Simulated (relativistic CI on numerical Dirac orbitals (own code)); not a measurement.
**Br²⁺: one ion under different settings**

How much do the settings matter for Br²⁺? One ion, several inputs.

Program: relativistic CI on numerical Dirac orbitals (own code) version 3. Level of theory: Dirac-Coulomb-Breit CI, KLI orbitals optimised for each configuration, model QED (radiative potential, 1s self-energy scaled to tabulated hydrogen-like ionisation energies), numerical settings as typed. These are calculated values, not measurements, unless marked.

### 1 The system

| Quantity | Value |
| --- | --- |
| ion | Br²⁺ (Br III) |
| nuclear charge | 35 |
| electrons | 33 |
| isotope | A = 79 |

### 2 Usual settings

The run's settings:

```ini
atom Br  Z=35  charge=2  electrons=33
nucleus A=79  rms_radius_fm=4.1629
hamiltonian dirac-coulomb  breit=on  qed=on  c_scale=1
orbitals kli  potential=per-configuration
slater_scale 1
correlation none
mixing on
grid step=0.0125 r_max=49.7
scf mixing=0.4 start=green max_iterations=150 tolerance=2e-08 node_fill=0.05
configurations
  [Ar] 3d10 4s2 4p3
end
```

Run with:

```sh
$ python run_levels.py task.json out
```

One command runs all members of the session, one after another, from task.json.

Main fields of the result record, rounded:

```text
status: converged
levels [i, E_cm, J2, conf, term, w_term, w_jj]:
  - [0, 0, 3, "4p3", "4S*", 0.9903, 0.5335]
  - [1, 19495.534, 3, "4p3", "2D*", 0.9426, 0.458]
  - [2, 20403.332, 5, "4p3", "2D*", 1, 1]
  - [3, 33706.348, 1, "4p3", "2P*", 1, 1]
  - [4, 35029.598, 3, "4p3", "2P*", 0.9348, 0.7261]
total_energy [Ha]: -2601.7157604
n_levels_all: 5
overlap: 2.72159e-12
scf_iterations: [11]
orbital_energies [Ha]: {"1s": -489.823, "2s": -64.6642, "2p1/2": -58.3156, "2p3/2": -56.5744, "3s": -9.91539, "3p1/2": -7.70203, "3p3/2": -7.45202, "3d3/2": -3.6128, "3d5/2": -3.57306, "4s": -1.71973, "4p1/2": -1.24115, "4p3/2": -1.21839}
configurations [conf, odd, states, E_av_Ha, breit_Ha, qed_Ha]:
  - ["4p3", 1, 20, -2603.783428, 1.292, 0.8682]
scf_steps of the first configuration [iteration, E_Ha, residual, outer_eigenvalue_Ha]:
  - [1, -2590.639047, 2.16, -2.059]
  - [2, -2602.504431, 0.681, -1.434]
  - [3, -2603.73067, 0.102, -1.21]
  - [4, -2603.774058, 0.0681, -1.232]
  - [5, -2603.782647, 0.0115, -1.212]
  - [6, -2603.783385, 0.000414, -1.219]
  - [7, -2603.783458, 0.000768, -1.219]
  - [8, -2603.783423, 7.61e-05, -1.218]
  - [9, -2603.783427, 1.87e-05, -1.218]
  - [10, -2603.783428, 1.09e-06, -1.218]
  - [11, -2603.783428, 9.02e-09, -1.218]
```

Wall time 0.12 s (1 thread of Intel Xeon Platinum 8488C, shared host).

### 3 Node fill 0.2, tolerance 0.0001

Changes to the settings of step 2:

```diff
@@ -8,3 +8,3 @@
 grid step=0.0125 r_max=49.7
-scf mixing=0.4 start=green max_iterations=150 tolerance=2e-08 node_fill=0.05
+scf mixing=0.4 start=green max_iterations=150 tolerance=0.0001 node_fill=0.2
 configurations
```

From the record:

```text
status: converged
levels [i, E_cm, J2, conf, term, w_term]:
  - [0, 0, 3, "4p3", "4S*", 0.9898]
  - [1, 19358.235, 3, "4p3", "2D*", 0.9406]
  - [2, 20295.688, 5, "4p3", "2D*", 1]
  - [3, 33520.1, 1, "4p3", "2P*", 1]
  - [4, 34883.354, 3, "4p3", "2P*", 0.9325]
total_energy [Ha]: -2601.710276
n_levels_all: 5
overlap: 2.58505e-12
scf_iterations: [8]
orbital_energies [Ha]: {"1s": -489.222, "2s": -64.438, "2p1/2": -58.0597, "2p3/2": -56.3242, "3s": -9.84189, "3p1/2": -7.62533, "3p3/2": -7.37654, "3d3/2": -3.53908, "3d5/2": -3.49985, "4s": -1.70055, "4p1/2": -1.22614, "4p3/2": -1.20396}
configurations [conf, odd, states, E_av_Ha, breit_Ha, qed_Ha]:
  - ["4p3", 1, 20, -2603.775264, 1.29, 0.8678]
scf_steps of the first configuration [iteration, E_Ha, residual, outer_eigenvalue_Ha]:
  - [1, -2590.639047, 2.21, -2.059]
  - [2, -2602.62697, 0.693, -1.423]
  - [3, -2603.699889, 0.108, -1.196]
  - [4, -2603.783008, 0.0708, -1.217]
  - [5, -2603.772478, 0.0117, -1.197]
  - [6, -2603.775049, 0.000551, -1.205]
  - [7, -2603.775427, 0.000727, -1.204]
  - [8, -2603.775264, 6.11e-05, -1.204]
```

Wall time 0.11 s (1 thread of Intel Xeon Platinum 8488C, shared host).

### 4 Tolerance 1e-05

Changes to the settings of step 3:

```diff
@@ -8,3 +8,3 @@
 grid step=0.0125 r_max=49.7
-scf mixing=0.4 start=green max_iterations=150 tolerance=0.0001 node_fill=0.2
+scf mixing=0.4 start=green max_iterations=150 tolerance=1e-05 node_fill=0.05
 configurations
```

From the record:

```text
status: converged
levels [i, E_cm, J2, conf, term, w_term]:
  - [0, 0, 3, "4p3", "4S*", 0.9903]
  - [1, 19495.537, 3, "4p3", "2D*", 0.9426]
  - [2, 20403.334, 5, "4p3", "2D*", 1]
  - [3, 33706.351, 1, "4p3", "2P*", 1]
  - [4, 35029.6, 3, "4p3", "2P*", 0.9348]
total_energy [Ha]: -2601.7157605
n_levels_all: 5
overlap: 2.72295e-12
scf_iterations: [10]
orbital_energies [Ha]: {"1s": -489.823, "2s": -64.6642, "2p1/2": -58.3156, "2p3/2": -56.5744, "3s": -9.91539, "3p1/2": -7.70203, "3p3/2": -7.45202, "3d3/2": -3.6128, "3d5/2": -3.57306, "4s": -1.71973, "4p1/2": -1.24115, "4p3/2": -1.21839}
configurations [conf, odd, states, E_av_Ha, breit_Ha, qed_Ha]:
  - ["4p3", 1, 20, -2603.783428, 1.292, 0.8682]
scf_steps of the first configuration [iteration, E_Ha, residual, outer_eigenvalue_Ha]:
  - [1, -2590.639047, 2.16, -2.059]
  - [2, -2602.504431, 0.681, -1.434]
  - [3, -2603.73067, 0.102, -1.21]
  - [4, -2603.774058, 0.0681, -1.232]
  - [5, -2603.782647, 0.0115, -1.212]
  - [6, -2603.783385, 0.000414, -1.219]
  - [7, -2603.783458, 0.000768, -1.219]
  - [8, -2603.783423, 7.61e-05, -1.218]
  - [9, -2603.783427, 1.87e-05, -1.218]
  - [10, -2603.783428, 1.09e-06, -1.218]
```

It took 0.11 s on 1 thread of Intel Xeon Platinum 8488C, shared host.

### 5 Tolerance 1e-10, speed-of-light factor 1.25

The run's settings:

```ini
atom Br  Z=35  charge=2  electrons=33
nucleus A=79  rms_radius_fm=4.1629
hamiltonian dirac-coulomb  breit=on  qed=on  c_scale=1.25
orbitals kli  potential=per-configuration
slater_scale 1
correlation none
mixing on
grid step=0.0125 r_max=49.7
scf mixing=0.4 start=green max_iterations=150 tolerance=1e-10 node_fill=0.05
configurations
  [Ar] 3d10 4s2 4p3
end
```

From the record:

```text
status: converged
levels [i, E_cm, J2, conf, term, w_term]:
  - [0, 0, 3, "4p3", "4S*", 0.9962]
  - [1, 19801.649, 3, "4p3", "2D*", 0.9738]
  - [2, 20194.203, 5, "4p3", "2D*", 1]
  - [3, 33513.89, 1, "4p3", "2P*", 1]
  - [4, 34091.982, 3, "4p3", "2P*", 0.9703]
total_energy [Ha]: -2590.282055
n_levels_all: 5
overlap: 2.78785e-12
scf_iterations: [13]
orbital_energies [Ha]: {"1s": -486.801, "2s": -63.9788, "2p1/2": -57.7215, "2p3/2": -56.6224, "3s": -9.80234, "3p1/2": -7.61564, "3p3/2": -7.45819, "3d3/2": -3.62609, "3d5/2": -3.60058, "4s": -1.70795, "4p1/2": -1.23489, "4p3/2": -1.22053}
configurations [conf, odd, states, E_av_Ha, breit_Ha, qed_Ha]:
  - ["4p3", 1, 20, -2591.806995, 0.8218, 0.7951]
scf_steps of the first configuration [iteration, E_Ha, residual, outer_eigenvalue_Ha]:
  - [1, -2579.109581, 2.13, -2.05]
  - [2, -2590.571551, 0.674, -1.434]
  - [3, -2591.757766, 0.0991, -1.212]
  - [4, -2591.798618, 0.0653, -1.233]
  - [5, -2591.806167, 0.012, -1.214]
  - [6, -2591.806967, 0.00042, -1.221]
  - [7, -2591.807027, 0.000812, -1.221]
  - [8, -2591.806991, 7.11e-05, -1.221]
  - [9, -2591.806994, 1.74e-05, -1.221]
  - [10, -2591.806995, 9.78e-07, -1.221]
  - [11, -2591.806995, 8.74e-09, -1.221]
  - [12, -2591.806995, 7.15e-10, -1.221]
  - [13, -2591.806995, 2.52e-11, -1.221]
```

It took 0.11 s on 1 thread of Intel Xeon Platinum 8488C, shared host.

With a scaled speed of light this is not the real ion; the QED potentials keep the true α and change only through the orbitals.

### 6 Iteration limit 20, potential mixing 0.2, grid step 0.04

The run's settings:

```ini
atom Br  Z=35  charge=2  electrons=33
nucleus A=79  rms_radius_fm=4.1629
hamiltonian dirac-coulomb  breit=on  qed=on  c_scale=1
orbitals kli  potential=per-configuration
slater_scale 1
correlation none
mixing on
grid step=0.04 r_max=49.7
scf mixing=0.2 start=green max_iterations=20 tolerance=2e-08 node_fill=0.05
configurations
  [Ar] 3d10 4s2 4p3
end
```

From the record:

```text
status: converged
levels [i, E_cm, J2, conf, term, w_term]:
  - [0, 0, 3, "4p3", "4S*", 0.9903]
  - [1, 19495.532, 3, "4p3", "2D*", 0.9426]
  - [2, 20403.326, 5, "4p3", "2D*", 1]
  - [3, 33706.339, 1, "4p3", "2P*", 1]
  - [4, 35029.583, 3, "4p3", "2P*", 0.9348]
total_energy [Ha]: -2601.715446
n_levels_all: 5
overlap: 8.2123e-09
scf_iterations: [12]
orbital_energies [Ha]: {"1s": -489.823, "2s": -64.6642, "2p1/2": -58.3156, "2p3/2": -56.5744, "3s": -9.91539, "3p1/2": -7.70203, "3p3/2": -7.45202, "3d3/2": -3.6128, "3d5/2": -3.57306, "4s": -1.71972, "4p1/2": -1.24115, "4p3/2": -1.21839}
configurations [conf, odd, states, E_av_Ha, breit_Ha, qed_Ha]:
  - ["4p3", 1, 20, -2603.783119, 1.292, 0.8682]
scf_steps of the first configuration [iteration, E_Ha, residual, outer_eigenvalue_Ha]:
  - [1, -2590.638745, 2.16, -2.059]
  - [2, -2597.853768, 1.47, -1.715]
  - [3, -2603.583313, 0.226, -1.198]
  - [4, -2603.755761, 0.122, -1.24]
  - [5, -2603.781964, 0.0167, -1.208]
  - [6, -2603.781118, 0.0206, -1.211]
  - [7, -2603.783164, 0.00131, -1.219]
  - [8, -2603.783156, 0.000828, -1.219]
  - [9, -2603.78311, 0.00015, -1.218]
  - [10, -2603.783118, 1.35e-05, -1.218]
  - [11, -2603.783119, 1.99e-06, -1.218]
  - [12, -2603.783119, 4.11e-09, -1.218]
```

Run time: 0.041 s. Hardware: 1 thread of Intel Xeon Platinum 8488C, shared host.

### 7 The runs side by side

| setting | total energy less usual (Ha) | largest shift of a level among the lowest eight of both runs, same label and place (cm⁻¹) | SCF iterations | time | lowest level | kind of change |
| --- | --- | --- | --- | --- | --- | --- |
| usual | 0 | 0 | 11 | 0.12 s | 4p3 4S°3/2 | - |
| node fill 0.2, tolerance 0.0001 | 0.00548 | 186 | 8 | 0.11 s | 4p3 4S°3/2 | numerical |
| tolerance 1e-05 | 0 | 0 | 10 | 0.11 s | 4p3 4S°3/2 | numerical |
| tolerance 1e-10, speed-of-light factor 1.25 | 11.4 | 938 | 13 | 0.11 s | 4p3 4S°3/2 | unphysical constant |
| iteration limit 20, potential mixing 0.2, grid step 0.04 | 0.000314 | 0.0153 | 12 | 0.041 s | 4p3 4S°3/2 | numerical |

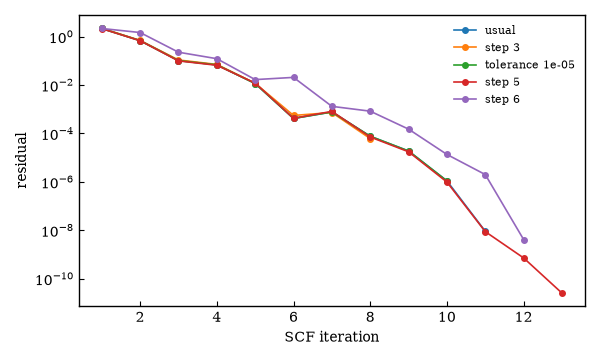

Residual of the first configuration's SCF.

### 8 Results

| quantity | value |
| --- | --- |
| lowest level, usual settings | 4p3 4S°3/2 |
| total energy | -2601.7158 Ha |
| first excitation | 19495.5 cm⁻¹ |

**Reading.** Among the runs whose levels can be followed, they move most under «tolerance 1e-10, speed-of-light factor 1.25» (unphysical constant), by up to 938 cm⁻¹. No visible change in the result comes from «tolerance 1e-05». Only the listed configurations are in the model. Near neutrality, missing correlation can shift configurations against each other by thousands of cm⁻¹.
